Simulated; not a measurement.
# Cr on the Si site in SiC: how the atoms around it move

Cr on the Si site in SiC, a crystal with space group F4̄3m: charge state −1, in a supercell of 64 atoms whose total spin moment was set to 3 μB. The atoms were relaxed with r²SCAN+U.

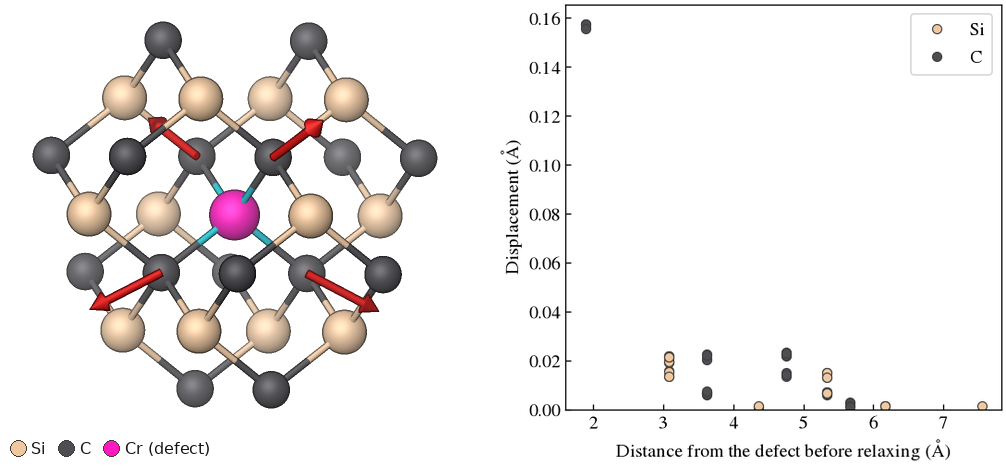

Left: the surroundings of the defect before relaxing, with arrows 10 times as long as the displacements. Right: how far each other atom moves.

The nearest neighbours of the Cr atom are four C. Their distance from it grows from 1.89 to 2.04 Å on average. The largest displacement of another atom is 0.16 Å; beyond 4.4 Å, half the shortest distance between a defect and its periodic image, no atom moves by more than 0.03 Å.

Cost of the run (relaxation of atoms, r2SCAN+U, spin-polarised, CrSi31C32, 64 atoms, charge -1, k-mesh 1×1×1, cutoff 500 eV): 3.2 min of wall time on 4 threads of AMD EPYC 7R43 (Zen 3), shared host.
